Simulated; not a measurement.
**Ligand exchange: C2H3ClF2 + C3H9B → C2H4ClF + C3H8BF**

Species: C2H3ClF2 `FCC(F)Cl`, singlet; C3H9B `CBCC`, singlet; C2H4ClF (1-chloro-1-fluoroethane) `CC(F)Cl`, singlet; C3H8BF `CCB(C)F`, singlet. The partners trade F for H: C–F and B–H bonds give way to C–H and B–F.

Shapes, held fixed at every level: PBE0-D4/def2-TZVP. Flexible molecules stand in one conformer, not always the lowest. Programs: an electronic-structure code. The zero-point and thermal change to 298 K, harmonic and unscaled (PBE0-D4/def2-TZVP), is +5.3 kJ/mol.

```
               level                    kind  ΔH(298 K) (kJ/mol)  less CCSD(T)/CBS estimate core time (sum over the molecules)
    SPW92/def2-TZVPP                     LDA              -243.8                       +3.0                               13 s
   PBE-D4/def2-TZVPP                     GGA              -238.5                       +8.3                               24 s
  wB97M-V/def2-TZVPP  range-separated hybrid              -244.3                       +2.5                               93 s
   B2PLYP/def2-TZVPP           double hybrid              -247.1                       -0.3                               49 s
        MP2/def2-SVP     perturbation theory              -262.4                      -15.6                                  –
  CCSD(T)/def2-TZVPP   coupled cluster or CI              -246.3                       +0.5                             24 min
     CCSD/def2-TZVPP   coupled cluster or CI              -246.3                       +0.5                                  –
CCSD(T)/CBS estimate   coupled cluster or CI              -246.8                        0.0                             27 min
```

The highest level, CCSD(T)/CBS estimate, gives ΔH(298 K) = -246.8 kJ/mol; the levels span -262.4 to -238.5. The column of differences is taken from that level and isn't an error. No measured value is set beside it here. The CBS estimate extrapolates MP2 from def2-TZVPP and def2-QZVPP and adds CCSD(T) − MP2 in the triple-zeta set, cores frozen. Core time is wall time times threads, on shared x86 and Arm servers, and rough.

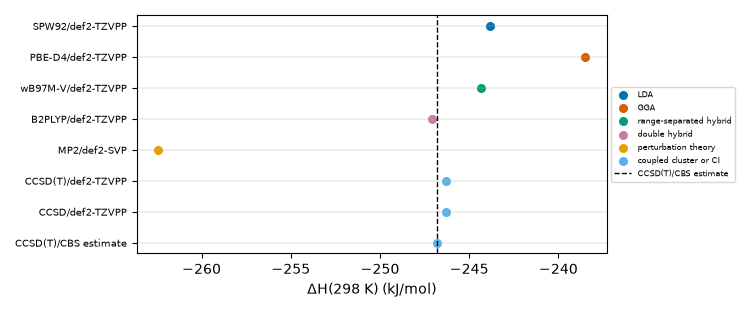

The values of the table, level by level.

Cost: 28 of the runs behind this (inputs of 8 to 13 atoms) took 1 s to 5.4 min of wall time each (median 5.5 s), on 2 to 4 threads of Intel Xeon at 2.6 GHz (where recorded). Among them: PBE-D4/def2-TZVPP single point (4 runs), 2 to 3 s each; CCSD(T)/def2-SVP single point (4 runs), 2.5 to 5 s each; wB97M-V/def2-TZVPP single point (4 runs), 7.5 to 13 s each; CCSD(T)/def2-TZVPP single point (4 runs), 43 s to 5.4 min each; PBE0-D4/def2-TZVP vibrational analysis (4 runs), 86 s to 2.7 min each. This isn't a like-for-like benchmark. Some hosts were shared with other jobs. The program was a development build.
